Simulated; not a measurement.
A series of calculations on BN2H4O

## 1. Relaxation

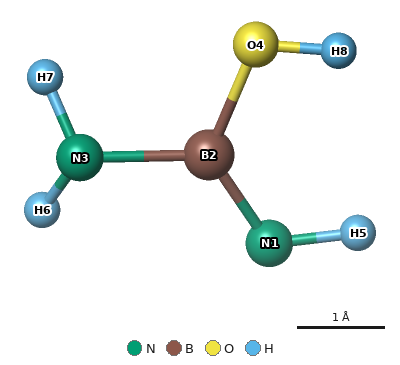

Starting structure of BN$_{2}$H$_{4}$O (charge −1). The picture is a ball-and-stick view, seen at a tilt.

The run was meant to prepare an end point of a later path (torsion) calculation, from a guessed geometry; whether the relaxed structure still is that end point isn't judged here.

Theory: RKS r2SCAN-D4/def2-mTZVP.

The input:
```yaml
crystal:
  periodic: [false, false, false]
  atoms:
    - { symbol: "N", position_ang: [-1.05477, 0.95458, -0.36431] }
    - { symbol: B, position_ang: [-0.13903, 0.04202, 0.04797] }
    - { symbol: "N", position_ang: [1.21499, 0.4312, 0.55355] }
    - { symbol: O, position_ang: [-0.28692, -1.43156, 0.07588] }
    - { symbol: H, position_ang: [-1.96326, 0.56481, -0.64383] }
    - { symbol: H, position_ang: [1.50981, 1.32324, 0.17933] }
    - { symbol: H, position_ang: [1.91211, -0.26599, 0.32116] }
    - { symbol: H, position_ang: [-1.19295, -1.61831, -0.16975] }
total_charge: -1
basis:
  gaussian: { orbitals: def2-mTZVP }
hamiltonian:
  xc: r2scan
  dispersion: d4
relax:
  f_tol: 0.015
  max_steps: 40
```

Launched with:
```bash
dft run input.yaml --threads 2 --pin off --max-ram 3072MiB --backend cpu --events-out ev --progress --plain --runs-dir out
```

Predict the outcome.

Answer. After 7 geometry steps the energy has fallen by 0.030 eV. The largest force component goes from 0.84 to 0.0054 eV/Å. The largest move after the best rigid fit is that of O4, 0.066 Å. Largest moves by element: O 0.066 Å, H 0.044 Å, N 0.037 Å, B 0.010 Å. Near-neighbour distances that change, for instance: B2–O4 1.481 → 1.456 Å, N1–B2 1.357 → 1.380 Å, O4–H8 0.957 → 0.965 Å, B2–N3 1.497 → 1.491 Å. Among the angles between lasting bonds that change: B2–N1–H5 115.1° → 113.1°. Cost: 19 s on 2 threads of Arm Neoverse V1, on a shared host, peak memory 0.17 GiB.

Step by step:

```
step  E − E(0), eV  largest force component, eV/Å
   0        0.0000                         0.8355
   1       -0.0232                         0.5136
   2       -0.0272                         0.1669
   3       -0.0283                         0.1600
   4       -0.0294                         0.1121
   5       -0.0302                         0.0266
   6       -0.0303                         0.0260
   7       -0.0303                         0.0054
```

Final geometry:

```xyz
8

N    -1.0506    0.9663   -0.3987
B    -0.1399    0.0320    0.0505
N     1.2149    0.4051    0.5481
O    -0.2966   -1.4132    0.1387
H    -1.9660    0.5599   -0.6245
H     1.4795    1.3204    0.2001
H     1.9349   -0.2653    0.2939
H    -1.1763   -1.6052   -0.2082
```

The end point in the same view:

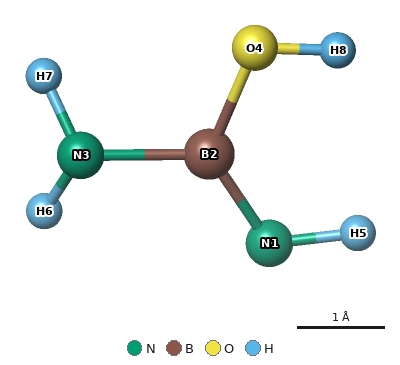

Limits of the set-up: the basis has no diffuse functions, which an anion needs.

## 2. Relaxation

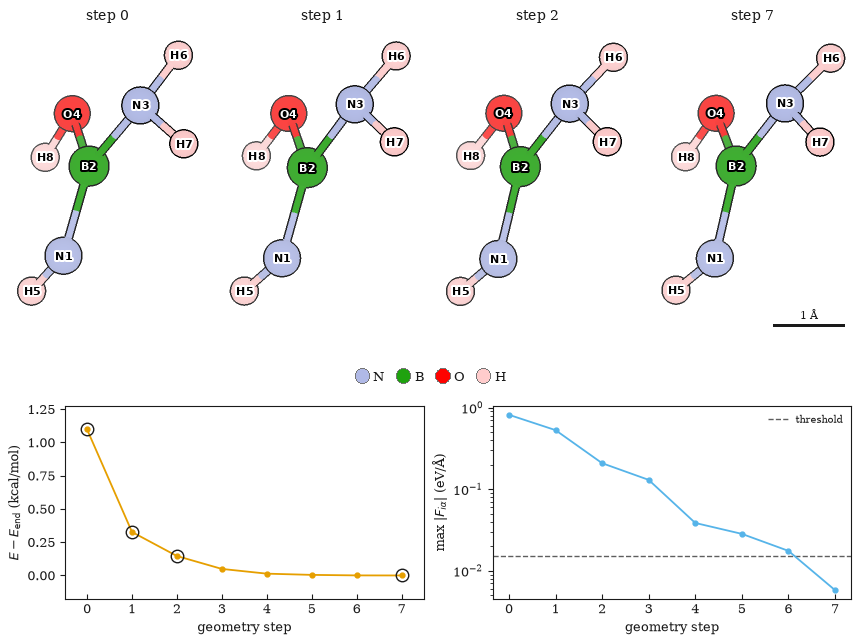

Frames of a relaxation of BN₂H₄O (charge −1), marked on the history of the run. Style: ball-and-stick. Shown from a free direction.

The run was meant to prepare an end point of a later path (torsion) calculation, from a guessed geometry; whether the relaxed structure still is that end point isn't judged here.

The calculation used RKS r2SCAN-D4/def2-mTZVP.

Input file:
```yaml
crystal:
  periodic: [false, false, false]
  atoms:
    - { symbol: "N", position_ang: [-1.05477, 0.95458, -0.36431] }
    - { symbol: B, position_ang: [-0.13903, 0.04202, 0.04797] }
    - { symbol: "N", position_ang: [1.21499, 0.4312, 0.55355] }
    - { symbol: O, position_ang: [-0.28692, -1.43156, 0.07588] }
    - { symbol: H, position_ang: [-1.96326, 0.56481, -0.64383] }
    - { symbol: H, position_ang: [1.59361, -0.26728, 1.17923] }
    - { symbol: H, position_ang: [1.18881, 1.32124, 1.03646] }
    - { symbol: H, position_ang: [-1.19295, -1.61831, -0.16975] }
total_charge: -1
basis:
  gaussian: { orbitals: def2-mTZVP }
hamiltonian:
  xc: r2scan
  dispersion: d4
relax:
  f_tol: 0.015
  max_steps: 40
```

Run as
```bash
dft run input.yaml --threads 2 --pin off --max-ram 3072MiB --backend cpu --events-out ev --progress --plain --runs-dir out
```

Describe the path.

Answer. After 7 geometry steps the energy has fallen by 1.10 kcal/mol. Largest force component: 0.82 eV/Å at the start, 0.0058 eV/Å at the end. The largest move after the best rigid fit is that of H7, 0.14 Å. Largest moves by element: H 0.14 Å, N 0.10 Å, B 0.04 Å, O 0.02 Å. Some distances before and after: B2–O4 1.481 → 1.456 Å, N1–B2 1.357 → 1.380 Å, O4–H8 0.957 → 0.965 Å, B2–N3 1.497 → 1.490 Å. Among the angles between lasting bonds that change: B2–N1–H5 115.1° → 113.0°. From step 0 to 1: H7 moves most (0.08 Å), energy −0.77 kcal/mol. From step 1 to 2: H6 moves most (0.04 Å), energy −0.18 kcal/mol. From step 2 to 7: O and H atoms move most (0.04 Å), energy −0.15 kcal/mol.

```
step  E − E(0), kcal/mol  largest force component, eV/Å
   0                0.00                         0.8189
   1               -0.77                         0.5313
   2               -0.95                         0.2089
   3               -1.05                         0.1304
   4               -1.08                         0.0386
   5               -1.09                         0.0284
   6               -1.10                         0.0176
   7               -1.10                         0.0058
```

Limits of the set-up: the basis has no diffuse functions, which an anion needs.

## 3. Path

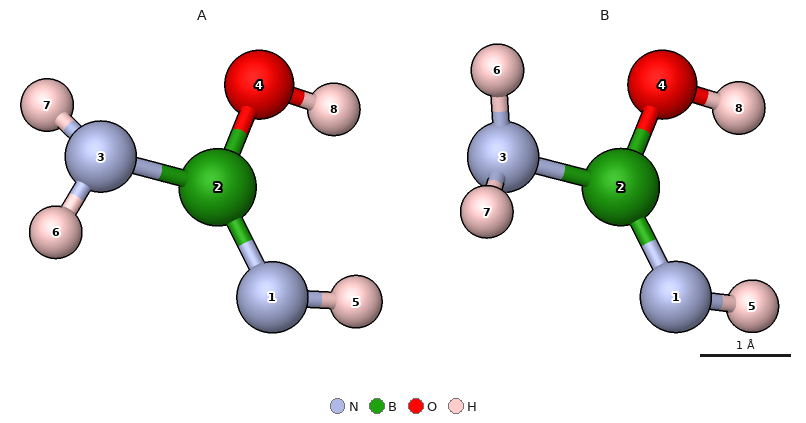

The two relaxed end points of a path for BN2H4O (charge −1). The picture is a ball-and-stick view, seen at a tilt.

All numbers below come from RKS r2SCAN-D4/def2-mTZVP.

Input file:
```yaml
crystal:
  periodic: [false, false, false]
  atoms:
    - { symbol: "N", position_ang: [-1.05058, 0.966304, -0.398612] }
    - { symbol: B, position_ang: [-0.139884, 0.032037, 0.050525] }
    - { symbol: "N", position_ang: [1.214954, 0.405063, 0.547979] }
    - { symbol: O, position_ang: [-0.296624, -1.413201, 0.138808] }
    - { symbol: H, position_ang: [-1.966072, 0.559908, -0.624407] }
    - { symbol: H, position_ang: [1.47957, 1.320373, 0.199921] }
    - { symbol: H, position_ang: [1.934933, -0.265355, 0.293801] }
    - { symbol: H, position_ang: [-1.176318, -1.605139, -0.208016] }
total_charge: -1
basis:
  gaussian: { orbitals: def2-mTZVP }
hamiltonian:
  xc: r2scan
  dispersion: d4
neb:
  order_check: false
  images: 5
  f_tol: 0.03
  max_iterations: 60
  initial_path: idpp
  final_atoms:
    - { symbol: "N", position_ang: [-1.0255822, 0.95210582, -0.48890894] }
    - { symbol: B, position_ang: [-0.09206336, 0.00481111, -0.12057676] }
    - { symbol: "N", position_ang: [1.35312257, 0.32564724, 0.05195737] }
    - { symbol: O, position_ang: [-0.29988467, -1.41109414, 0.14931791] }
    - { symbol: H, position_ang: [-1.95891145, 0.55453031, -0.6481789] }
    - { symbol: H, position_ang: [1.79012447, -0.18134125, 0.81635408] }
    - { symbol: H, position_ang: [1.47894161, 1.32081986, 0.20233272] }
    - { symbol: H, position_ang: [-1.24576798, -1.56548894, 0.03770151] }
```

Launched with:
```bash
dft run input.yaml --threads 2 --pin off --max-ram 3072MiB --backend cpu --events-out ev --progress --plain --runs-dir out
```

### Predict the minimum-energy path and its barrier.

The barrier is about 0.30 eV in both directions, with image 3 at the top; the ends have the same energy. The motion is a rotation about the B2–N3 bond by about 165°. No bond forms or breaks between the ends. Among the angles between lasting bonds that change up to the highest image: B2–N3–H7 113.3° → 105.4°, H6–N3–H7 108.9° → 101.9°. The band converged in 7 iterations. The largest component of the band force went from 0.72 to 0.0036 eV/Å. The climbing image converged on the top of the path. Its vibrational analysis gives one imaginary mode (320i cm⁻¹), as a transition state must have.

Energies of the converged images:

```json
{"image": "0", "path (Å)": "0.00", "E (eV)": "0.000"}
{"image": "1", "path (Å)": "0.53", "E (eV)": "0.080"}
{"image": "2", "path (Å)": "1.07", "E (eV)": "0.232"}
{"image": "3", "path (Å)": "1.60", "E (eV)": "0.304"}
{"image": "4", "path (Å)": "2.14", "E (eV)": "0.232"}
{"image": "5", "path (Å)": "2.67", "E (eV)": "0.080"}
{"image": "6", "path (Å)": "3.21", "E (eV)": "0.000"}
```

The geometry at the top of the path:

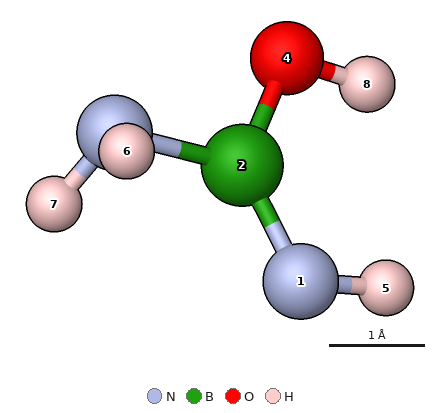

Limits of the set-up: the basis has no diffuse functions, which an anion needs.
